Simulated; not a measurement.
# CO on Ca(110): change of the work function

Wanted: Δφ(θ) for CO/Ca(110), starting from the shortbridge site.

Method: plane-wave DFT, PBE, built-in PAW, in the first sound run; inputs show where later runs differ.

## Step 1: Starting point

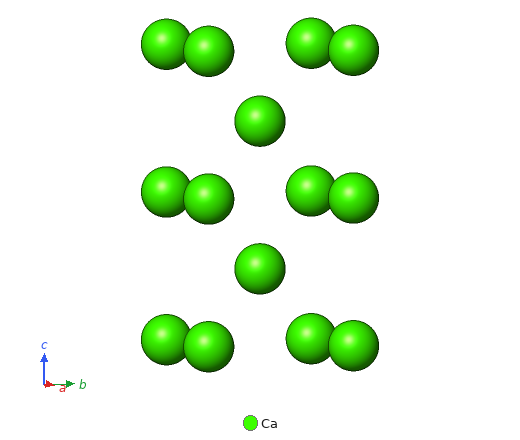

Start, viewed from the side, with the c axis up; calcium green. Some periodic images of atoms are drawn too.

The cell holds 5 atoms: 5 Ca. Its edges and angles: a = 5.580 Å, b = 3.946 Å, c = 25.891 Å, α = 90.0°, β = 90.0°, γ = 90.0°. Vacuum lies along c.

## Step 2: The clean slab

The bare slab comes first, as the zero from which every change is counted. The two lowest layers are held at bulk places and the upper ones relax. The dipole correction removes the false field that a one-sided slab makes across the periodic vacuum, so each face gets a flat vacuum level of its own.

Input file input.yaml:

```yaml
crystal:
  lattice:
    - [5.58, 0.0, 0.0]
    - [0.0, 3.945655839, 0.0]
    - [0.0, 0.0, 25.891311678]
  atoms:
    - { symbol: Ca, position: [0.0, 0.0, 0.3476069545] }
    - { symbol: Ca, position: [0.5, 0.5, 0.4238034772] }
    - { symbol: Ca, position: [0.0, 0.0, 0.5] }
    - { symbol: Ca, position: [0.5, 0.5, 0.5761965228] }
    - { symbol: Ca, position: [0.0, 0.0, 0.6523930455] }
kpoints:
  mp_grid: { grid: [6, 8, 1] }
hamiltonian:
  xc: pbe
scf:
  occupations: { method: fermi_dirac, width: 0.1 }
  convergence: { dr2_threshold: 1.0e-08 }
efield:
  axis: 3
  dipole_correction: true
  ramp_position: 0.97
  ramp_width: 0.06
relax:
  f_tol: 0.02
  max_steps: 60
  constraints: [{ sites: [0, 1] }]
output:
  write_potential: true
  write_density: true
  volumetric_format: npy
```

Run with:

```console
> dft run input.yaml --threads 4 --pin off --max-ram 12288MiB --backend cpu --events-out ev --progress --plain --runs-dir out
```

Numbers of over 12 decimals in the logs are rounded to 6 here.

The log of the run:

```text
Engine: dft, aarch64-unknown-linux-gnu
Pseudopotentials: kind: paw
Pseudopotential: Ca, paw, valence charge 10, recommended cutoff 420 eV (normal), Ca.paw
Functional definition: PBE
  parameter kappa = 0.804
  parameter beta = 0.066725
  exchange = pbe_x(kappa = kappa, mu = beta*pi^2/3)
  correlation = pbe_c(beta = beta)
Crystal: 5 atoms, lattice volume = 570.043 Å³
Basis set: ecut = 420 eV, 11193 PW (Γ), exchange–correlation on 80×54×360 points (8 copies of the dense FFT grid, shifted against one another)
Bands: 30, of which v1, the nominal top of the filled ones, is band 25 counted from 1 (24 counted from 0)
Symmetry: 4 space group operations
k-points: 20 of 48
Non-local potential: Ca, projectors of the file, l = 0: 3, l = 1: 2, l = 2: 2
PAW form: soft (Blöchl's): semilocal exchange-correlation on the pseudo side does not see the compensation charge
PAW one-centre angular grid: Ca, 110 points (default); XC on 64 Gauss nodes
Initial density: superposition of atomic densities (neutral atoms: chi_scale 0, normalization atom), corrected by the library's trained network
Initial wavefunctions: pseudopotential atomic-orbital guess
Functional: x = pbe(κ = 0.804, μ = 0.219515), c = pbe(β = 0.066725)
SCF iter   1: F=—  HF=-9082.945753 eV  |F-HF|=—  |Δ(HF+E_count)|=         —  Δρ=1.44e-3  dr2=3.35e-1  ethr=1.77e-3  p=-0.000 e·Å  D=-3.35e-15 V/Å  ΔV_dip=0.00 eV  dr2_dipole=1.39e-9  V_vac-E_F(+/−)=2.55/2.55 eV  ⟨swp⟩=14.2  Hψ=8398  notcnv=0
efield: sawtooth ramp at fractional position 0.9700 (set: `efield.ramp_position`, or a place that a band, a saddle search or an elastic batch's reference lends), width 0.0600; the density the first Hamiltonian is built on has a dipole p = -0.000 e·Å; the dipole correction subtracts the counter field D = -3.35e-15 V/Å, which shifts the + side's vacuum level by +0.00 eV against the − side's; the planar-averaged density in the ramp window peaks in size at 8.7e-6 e/Å³
automatic band count: the SCF goes on with 35 bands, as 30 were too few: the levels above may hold too much charge
preconditioner: auto → LDOS  [metal: Δε(μ)=0.015 eV  Ē_g=2.183 eV  σ=0.100 eV  W_gap=0.04  n_scr=50 (ndim 8)  ℏωp=4.9 eV  f_vac=0.526  D(μ)=7.09/eV (n_scr^D=30)  β→1.0]
SCF iter   2: F=—  HF=-9082.928914 eV  |F-HF|=—  |Δ(HF+E_count)|=   1.68e-2  Δρ=6.44e-4  dr2=4.91e-3  ethr=6.71e-4  p=-0.000 e·Å  D=-4.21e-7 V/Å  ΔV_dip=0.00 eV  dr2_dipole=2.28e-10  V_vac-E_F(+/−)=2.77/2.77 eV  ⟨swp⟩=2.6  Hψ=931  notcnv=0
SCF iter   3: F=—  HF=-9082.929913 eV  |F-HF|=—  |Δ(HF+E_count)|=   9.99e-4  Δρ=4.50e-4  dr2=3.73e-3  ethr=9.82e-6  p=-0.000 e·Å  D=-6.53e-7 V/Å  ΔV_dip=0.00 eV  dr2_dipole=3.50e-10  V_vac-E_F(+/−)=2.78/2.78 eV  ⟨swp⟩=2.1  Hψ=1139  notcnv=0
SCF iter   4: F=—  HF=-9082.929520 eV  |F-HF|=—  |Δ(HF+E_count)|=   3.94e-4  Δρ=8.23e-5  dr2=7.04e-4  ethr=7.47e-6  p=-0.000 e·Å  D=-3.68e-8 V/Å  ΔV_dip=0.00 eV  dr2_dipole=1.68e-12  V_vac-E_F(+/−)=2.80/2.80 eV  ⟨swp⟩=2.0  Hψ=885  notcnv=0
SCF iter   5: F=—  HF=-9082.929533 eV  |F-HF|=—  |Δ(HF+E_count)|=   1.33e-5  Δρ=2.80e-5  dr2=2.55e-5  ethr=1.41e-6  p=-0.000 e·Å  D=-1.19e-8 V/Å  ΔV_dip=0.00 eV  dr2_dipole=7.40e-13  V_vac-E_F(+/−)=2.82/2.82 eV  ⟨swp⟩=1.9  Hψ=737  notcnv=0
SCF iter   6: F=—  HF=-9082.929545 eV  |F-HF|=—  |Δ(HF+E_count)|=   1.21e-5  Δρ=9.64e-6  dr2=1.16e-6  ethr=5.09e-8  p=0.000 e·Å  D=2.70e-8 V/Å  ΔV_dip=-0.00 eV  dr2_dipole=8.15e-12  V_vac-E_F(+/−)=2.82/2.82 eV  ⟨swp⟩=2.3  Hψ=907  notcnv=0
SCF iter   7: F=—  HF=-9082.929577 eV  |F-HF|=—  |Δ(HF+E_count)|=   3.21e-5  Δρ=5.03e-6  dr2=1.56e-7  ethr=2.32e-9  p=-0.000 e·Å  D=-2.57e-8 V/Å  ΔV_dip=0.00 eV  dr2_dipole=8.50e-13  V_vac-E_F(+/−)=2.82/2.82 eV  ⟨swp⟩=2.5  Hψ=1096  notcnv=0
SCF iter   8: F=—  HF=-9082.929577 eV  |F-HF|=—  |Δ(HF+E_count)|=   6.73e-9  Δρ=1.12e-6  dr2=1.78e-8  ethr=3.12e-10  p=-0.000 e·Å  D=-2.70e-9 V/Å  ΔV_dip=0.00 eV  dr2_dipole=4.01e-15  V_vac-E_F(+/−)=2.82/2.82 eV  ⟨swp⟩=2.1  Hψ=1176  notcnv=0
SCF iter   9: F=-9082.929577 eV  HF=-9082.929577 eV  |F-HF|=2.11e-10  |Δ(HF+E_count)|=   5.59e-9  Δρ=3.75e-7  dr2=1.76e-9  ethr=2.00e-11  p=-0.000 e·Å  D=-2.14e-9 V/Å  ΔV_dip=0.00 eV  dr2_dipole=6.39e-15  V_vac-E_F(+/−)=2.82/2.82 eV  ⟨swp⟩=10.3  Hψ=4435  notcnv=0
SCF 1 converged in 9 iterations: F = -9082.929577 eV  dr2 = 1.76e-9
  greatest PAW one-centre occupation: 0.996 electrons in one spin orbital (limit 2), on the Ca atom at site 4 (counted from 0), in its partial waves of l = 0
relax step   1: F+E_penalty+E_count = -9082.92957732 eV  Δ(F+E_penalty+E_count) = +0.000e0 eV  max|allowed force component| = 1.173e-1 eV/Å  Δτ_max = 0.0000 Å  (9 SCF iters, accepted)
Bands: 35, of which v1, the nominal top of the filled ones, is band 25 counted from 1 (24 counted from 0)
Initial density: handed on by an earlier stage of this run
Initial wavefunctions: those handed on with the density
iter 1 solved again at ethr=3.81e-4 eV; its pass at ethr=3.10e-3 eV (dr2=1.91e-1 eV) is discarded
SCF iter   1: F=—  HF=-9082.941491 eV  |F-HF|=—  |Δ(HF+E_count)|=         —  Δρ=8.65e-4  dr2=5.77e-2  ethr=3.81e-4  p=0.000 e·Å  D=6.10e-10 V/Å  ΔV_dip=-0.00 eV  dr2_dipole=1.03e-2  V_vac-E_F(+/−)=2.84/2.84 eV  ⟨swp⟩=1.0  Hψ=2761  notcnv=0
efield: sawtooth ramp at fractional position 0.9700 (set: `efield.ramp_position`, or a place that a band, a saddle search or an elastic batch's reference lends), width 0.0600; the density the first Hamiltonian is built on has a dipole p = 0.000 e·Å; the dipole correction subtracts the counter field D = 6.10e-10 V/Å, which shifts the + side's vacuum level by -0.00 eV against the − side's; the planar-averaged density in the ramp window peaks in size at 4.4e-7 e/Å³
eigensolver tolerance schedule: the retry pair's looser diagonalisation over-reported the residual by 2.31 of it (diagonalisation noise at 0.48 of the residual, at the tolerance the schedule requests for it); recorded, not acted on — ethr = c·dr2/N_el stays at c = 1.0e-1
preconditioner: auto → LDOS  [metal: Δε(μ)=0.023 eV  Ē_g=2.211 eV  σ=0.100 eV  W_gap=0.06  n_scr=50 (ndim 8)  ℏωp=4.9 eV  f_vac=0.527  D(μ)=7.11/eV (n_scr^D=30)  β→1.0]
SCF iter   2: F=—  HF=-9082.938960 eV  |F-HF|=—  |Δ(HF+E_count)|=   2.53e-3  Δρ=3.56e-4  dr2=2.57e-3  ethr=1.15e-4  p=0.004 e·Å  D=1.42e-3 V/Å  ΔV_dip=-0.04 eV  dr2_dipole=4.25e-4  V_vac-E_F(+/−)=2.79/2.82 eV  ⟨swp⟩=1.4  Hψ=719  notcnv=0
SCF iter   3: F=—  HF=-9082.938795 eV  |F-HF|=—  |Δ(HF+E_count)|=   1.66e-4  Δρ=1.77e-4  dr2=5.03e-4  ethr=5.13e-6  p=0.002 e·Å  D=5.07e-4 V/Å  ΔV_dip=-0.01 eV  dr2_dipole=1.27e-5  V_vac-E_F(+/−)=2.81/2.82 eV  ⟨swp⟩=2.0  Hψ=1081  notcnv=0
SCF iter   4: F=—  HF=-9082.938773 eV  |F-HF|=—  |Δ(HF+E_count)|=   2.19e-5  Δρ=5.85e-5  dr2=4.92e-5  ethr=1.01e-6  p=0.001 e·Å  D=2.69e-4 V/Å  ΔV_dip=-0.01 eV  dr2_dipole=1.29e-11  V_vac-E_F(+/−)=2.82/2.82 eV  ⟨swp⟩=2.0  Hψ=1076  notcnv=0
SCF iter   5: F=—  HF=-9082.938771 eV  |F-HF|=—  |Δ(HF+E_count)|=   1.42e-6  Δρ=1.44e-5  dr2=2.68e-6  ethr=9.83e-8  p=0.000 e·Å  D=1.29e-5 V/Å  ΔV_dip=-0.00 eV  dr2_dipole=1.17e-7  V_vac-E_F(+/−)=2.82/2.82 eV  ⟨swp⟩=2.1  Hψ=1180  notcnv=0
SCF iter   6: F=—  HF=-9082.938811 eV  |F-HF|=—  |Δ(HF+E_count)|=   3.92e-5  Δρ=4.02e-6  dr2=2.70e-7  ethr=5.36e-9  p=-0.000 e·Å  D=-5.62e-5 V/Å  ΔV_dip=0.00 eV  dr2_dipole=2.25e-8  V_vac-E_F(+/−)=2.83/2.82 eV  ⟨swp⟩=2.2  Hψ=1246  notcnv=0
SCF iter   7: F=—  HF=-9082.938811 eV  |F-HF|=—  |Δ(HF+E_count)|=   1.38e-7  Δρ=2.65e-6  dr2=4.66e-8  ethr=5.39e-10  p=-0.000 e·Å  D=-7.43e-5 V/Å  ΔV_dip=0.00 eV  dr2_dipole=9.88e-10  V_vac-E_F(+/−)=2.83/2.82 eV  ⟨swp⟩=2.0  Hψ=1158  notcnv=0
SCF iter   8: F=-9082.938811 eV  HF=-9082.938811 eV  |F-HF|=4.23e-9  |Δ(HF+E_count)|=   1.09e-8  Δρ=5.84e-7  dr2=3.00e-9  ethr=2.00e-11  p=-0.000 e·Å  D=-7.72e-5 V/Å  ΔV_dip=0.00 eV  dr2_dipole=5.85e-11  V_vac-E_F(+/−)=2.83/2.82 eV  ⟨swp⟩=10.3  Hψ=4476  notcnv=0
SCF 2 converged in 8 iterations: F = -9082.938811 eV  dr2 = 3.00e-9
relax step   2: F+E_penalty+E_count = -9082.93881064 eV  Δ(F+E_penalty+E_count) = -9.233e-3 eV  max|allowed force component| = 7.194e-2 eV/Å  Δτ_max = 0.0935 Å  (8 SCF iters, accepted)
SCF iter   1: F=—  HF=-9082.942941 eV  |F-HF|=—  |Δ(HF+E_count)|=         —  Δρ=1.10e-3  dr2=1.17e-1  ethr=1.82e-3  p=-0.000 e·Å  D=-7.72e-5 V/Å  ΔV_dip=0.00 eV  dr2_dipole=3.16e-2  V_vac-E_F(+/−)=2.84/2.84 eV  ⟨swp⟩=5.8  Hψ=2176  notcnv=0
efield: sawtooth ramp at fractional position 0.9700 (set: `efield.ramp_position`, or a place that a band, a saddle search or an elastic batch's reference lends), width 0.0600; the density the first Hamiltonian is built on has a dipole p = -0.000 e·Å; the dipole correction subtracts the counter field D = -7.72e-5 V/Å, which shifts the + side's vacuum level by +0.00 eV against the − side's; the planar-averaged density in the ramp window peaks in size at 4.0e-7 e/Å³
preconditioner: auto → LDOS  [metal: Δε(μ)=0.006 eV  Ē_g=2.233 eV  σ=0.100 eV  W_gap=0.01  n_scr=50 (ndim 8)  ℏωp=4.9 eV  f_vac=0.532  D(μ)=7.09/eV (n_scr^D=30)  β→1.0]
SCF iter   2: F=—  HF=-9082.943705 eV  |F-HF|=—  |Δ(HF+E_count)|=   7.64e-4  Δρ=5.52e-4  dr2=2.88e-2  ethr=2.34e-4  p=0.003 e·Å  D=8.38e-4 V/Å  ΔV_dip=-0.02 eV  dr2_dipole=1.12e-2  V_vac-E_F(+/−)=2.81/2.83 eV  ⟨swp⟩=1.4  Hψ=874  notcnv=0
SCF iter   3: F=—  HF=-9082.942840 eV  |F-HF|=—  |Δ(HF+E_count)|=   8.65e-4  Δρ=1.97e-4  dr2=2.04e-3  ethr=5.76e-5  p=0.000 e·Å  D=9.93e-5 V/Å  ΔV_dip=-0.00 eV  dr2_dipole=4.09e-4  V_vac-E_F(+/−)=2.83/2.83 eV  ⟨swp⟩=1.0  Hψ=700  notcnv=0
SCF iter   4: F=—  HF=-9082.942908 eV  |F-HF|=—  |Δ(HF+E_count)|=   6.82e-5  Δρ=1.67e-4  dr2=2.12e-4  ethr=4.08e-6  p=-0.000 e·Å  D=-7.83e-5 V/Å  ΔV_dip=0.00 eV  dr2_dipole=1.20e-7  V_vac-E_F(+/−)=2.82/2.82 eV  ⟨swp⟩=2.5  Hψ=1071  notcnv=0
SCF iter   5: F=—  HF=-9082.942847 eV  |F-HF|=—  |Δ(HF+E_count)|=   6.07e-5  Δρ=3.30e-5  dr2=6.01e-5  ethr=4.24e-7  p=-0.001 e·Å  D=-1.91e-4 V/Å  ΔV_dip=0.00 eV  dr2_dipole=1.80e-5  V_vac-E_F(+/−)=2.83/2.82 eV  ⟨swp⟩=2.0  Hψ=1035  notcnv=0
SCF iter   6: F=—  HF=-9082.942848 eV  |F-HF|=—  |Δ(HF+E_count)|=   3.11e-7  Δρ=1.30e-5  dr2=6.11e-6  ethr=1.20e-7  p=-0.001 e·Å  D=-2.51e-4 V/Å  ΔV_dip=0.01 eV  dr2_dipole=1.70e-6  V_vac-E_F(+/−)=2.83/2.82 eV  ⟨swp⟩=1.7  Hψ=715  notcnv=0
SCF iter   7: F=—  HF=-9082.942874 eV  |F-HF|=—  |Δ(HF+E_count)|=   2.68e-5  Δρ=3.32e-6  dr2=3.20e-7  ethr=1.22e-8  p=-0.001 e·Å  D=-2.73e-4 V/Å  ΔV_dip=0.01 eV  dr2_dipole=8.49e-8  V_vac-E_F(+/−)=2.83/2.82 eV  ⟨swp⟩=2.0  Hψ=853  notcnv=0
SCF iter   8: F=—  HF=-9082.942875 eV  |F-HF|=—  |Δ(HF+E_count)|=   8.50e-9  Δρ=1.78e-6  dr2=3.07e-8  ethr=6.39e-10  p=-0.001 e·Å  D=-2.79e-4 V/Å  ΔV_dip=0.01 eV  dr2_dipole=5.83e-9  V_vac-E_F(+/−)=2.83/2.82 eV  ⟨swp⟩=2.0  Hψ=1033  notcnv=0
SCF iter   9: F=-9082.942875 eV  HF=-9082.942875 eV  |F-HF|=1.11e-9  |Δ(HF+E_count)|=   2.19e-9  Δρ=4.11e-7  dr2=2.95e-9  ethr=2.00e-11  p=-0.001 e·Å  D=-2.78e-4 V/Å  ΔV_dip=0.01 eV  dr2_dipole=6.65e-10  V_vac-E_F(+/−)=2.83/2.82 eV  ⟨swp⟩=9.9  Hψ=4441  notcnv=0
SCF 3 converged in 9 iterations: F = -9082.942875 eV  dr2 = 2.95e-9
relax step   3: F+E_penalty+E_count = -9082.94287451 eV  Δ(F+E_penalty+E_count) = -4.064e-3 eV  max|allowed force component| = 7.870e-3 eV/Å  Δτ_max = 0.1251 Å  (9 SCF iters, accepted)
NSCF: frozen V_eff on 20 k-points
the band table was solved once a step of the walk had ended and its energy, with any forces and stress, was formed, with the checks that follow a solve (3835 applications of the Hamiltonian). They found nothing against the state; the energy, forces and stress were not computed again (output.eigenvalues in the input reference)
SCF converged after 9 iterations
Free energy (F): -9082.942875 eV
Harris-Foulkes:  -9082.942875 eV  (|F-HF|=1.11e-9)
Internal energy: -9082.713903 eV  (E = F + TS)
E sigma→0 (E₀):  -9082.828389 eV
Entropy (-TS):   -0.228971 eV (-45.794 meV/atom)
Fermi energy:    0.157371 eV
Dipole field:    D = -0.000258 V/Å  (p = -0.000812 e·Å, saw-weighted, corrected)
Work function:   Φ+ = 2.8308 eV   Φ− = 2.8241 eV
Levels:          The Fermi level and band energies are counted from a zero that moves with the ramp; work functions are not
--- Per-component energies (eV) ---
  E_band       = -1128.053395
  E_kinetic    = 1374.128374
  E_local      = -22117.673132  (includes V_loc(G=0)·N_el)
  E_nonlocal   = 318.292164
  E_hartree    = 10231.565209
  E_xc         = -677.057888
  E_vxc        = -843.691989  (∫ρ·V_xc dr)
  E_paw        = -4291.068654  (= ΣΔE_a)
  E_vpaw       = -322.234847  (= ΣTr[D̂ρ^β])
  E_aug_tail   = -0.000030  (compensation charges beyond the density's cutoff)
  E_efield     = 0.000000  (sawtooth field / dipole correction)
  E_vefield    = -0.001081  (∫n·V_field dr)
  E_ewald      = 6079.100054
  E_smearing   = -0.228971  (= −TS)
  E_closure    = -0.000000  (closes the sum)
  Σ components = -9082.942875   (vs F -9082.942875, Δ=0.00e0)
--- Forces (eV/Å), atoms counted from 1 ---
  atom   1  Ca     0.00000000     0.00000000     0.08068801
  atom   2  Ca     0.00000000     0.00000000    -0.08713774
  atom   3  Ca     0.00000000     0.00000000    -0.00400258
  atom   4  Ca     0.00000000     0.00000000     0.00257262
  atom   5  Ca     0.00000000     0.00000000     0.00786957
  max |Σ_I F_I| component: 1.01e-5 eV/Å
--- Band table (eV; the first three rows and the last of 20) ---
  k-point 0: bands = [... 21 lower, -2.7594, -1.5632, -0.3577, -0.0924, 0.4917, 0.4983, 0.8946, 0.9350, ... 6 higher]
  k-point 1: bands = [... 21 lower, -2.5940, -1.4105, -0.2359, 0.0251, 0.5605, 0.5662, 0.8564, 0.8912, ... 6 higher]
  k-point 2: bands = [... 21 lower, -2.1195, -0.9881, 0.0441, 0.2444, 0.6344, 0.6697, 0.7830, 0.8026, ... 6 higher]
  k-point 19: bands = [... 21 lower, -0.5275, -0.0663, -0.0013, 0.0744, 0.1058, 0.2670, 0.3973, 0.7676, ... 6 higher]
--- Relaxed structure (3 steps of the walk, 3 accepted, 0 SCFs on fresh bases) ---
  F+E_penalty+E_count = -9082.94287451 eV   max|allowed force component| = 7.870e-3 eV/Å
  atoms:
    - { symbol: Ca, position: [0.0, 0.0, 0.3476069545] }
    - { symbol: Ca, position: [0.5, 0.5, 0.423803] }
    - { symbol: Ca, position: [0.0, 0.0, 0.496849] }
    - { symbol: Ca, position: [0.5, 0.5, 0.571591] }
    - { symbol: Ca, position: [0.0, 0.0, 0.643953] }
```

Wall time 23 s (4 threads of Arm Neoverse V2, shared host); peak memory 0.94 GiB; 90 s of CPU time.

The steps of the relaxation:

```csv
step,energy less that of the first step (eV),largest force component (eV/Å)
1,0.0000,0.1173
2,-0.0092,0.0719
3,-0.0133,0.0079
```

Forces are held to the 4 operations that the run works with; a distortion that breaks them can't arise in this run.

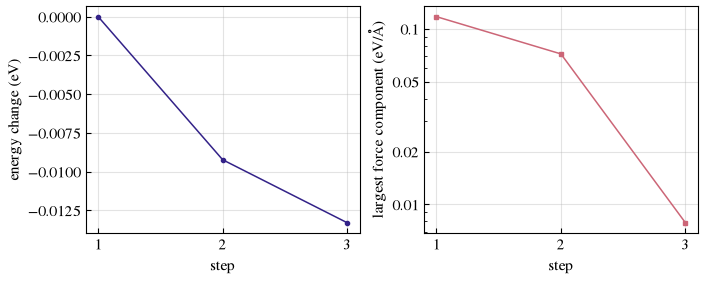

Energy and largest force along the relaxation.

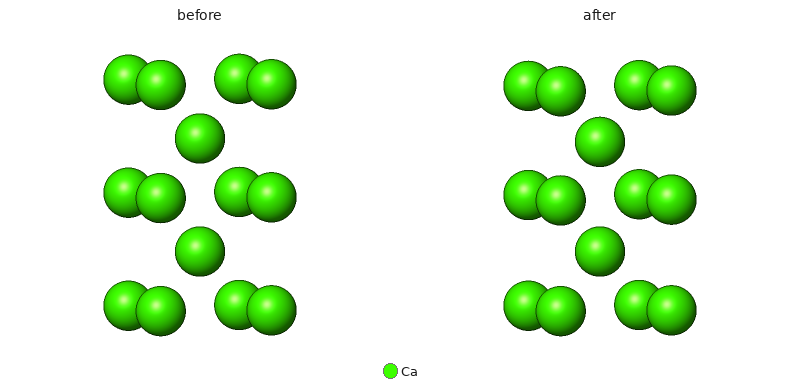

The structure before and after the relaxation, drawn at the same scale.

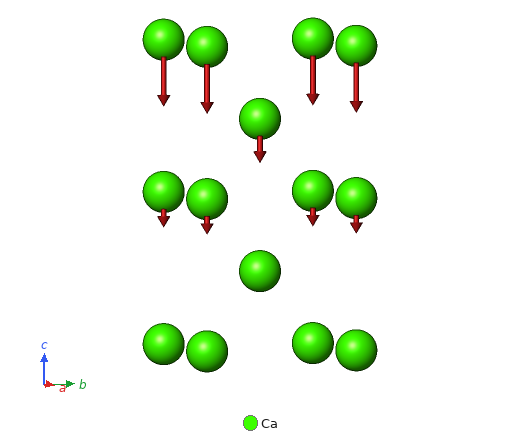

Displacements in the relaxation, exaggerated; the longest in the cell stands for 0.22 Å. Some periodic images of atoms are drawn too.

The atoms that moved most (Å):

```csv
atom,dx,dy,dz,length
Ca5,0.000,0.000,-0.219,0.219
Ca4,0.000,0.000,-0.119,0.119
Ca3,0.000,0.000,-0.082,0.082
```

The relaxed structure:

```xyz
5
Lattice="5.5800 0.0000 0.0000 0.0000 3.9457 0.0000 0.0000 0.0000 25.8913" Properties=species:S:1:pos:R:3
Ca    0.0000    0.0000    9.0000
Ca    2.7900    1.9728   10.9728
Ca    0.0000    0.0000   12.8641
Ca    2.7900    1.9728   14.7993
Ca    0.0000    0.0000   16.6728
```

This step gave:

```
energy at zero smearing   : -9082.8284 eV
work function, upper face : 2.831 eV
dipole along the normal   : -8.12e-4 e·Å
```

Running mean over 1.973 Å of the planar mean; the ramp of the sawtooth is left out. Electron's electrostatic potential energy less the Fermi level against z:

```csv
z (Å),electron's electrostatic potential energy less the Fermi level (eV)
4,2.82
6,2.70
8,-0.381
10,-2.93
12,-3.08
14,-2.90
16,-3.29
18,0.795
20,2.76
22,2.83
```

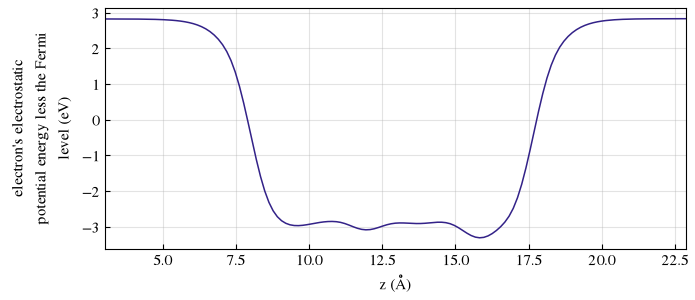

Electron's electrostatic potential energy less the Fermi level against z.

The relaxation took 3 steps and lowered the energy by 0.013 eV; the largest force on the free atoms ends at 0.0079 eV/Å.

The work function of the upper face is 2.83 eV.

(Continued in part 2 of 6.)

[Logs are printed without paths, hosts, clocks, repeated set-up lines and the standing remarks that a program may print on its own settings, such as how far it seeks lower states.]

[Hosts, paths, dates, database ids (printed as entryN), source tags and the programs' standing remarks are cut or masked in the printed files.]

[Maps of the electrostatic potential energy from the program leave out the sawtooth potential of an applied field or a dipole correction, so their vacuum need not be flat; planar profiles and work functions include it.]
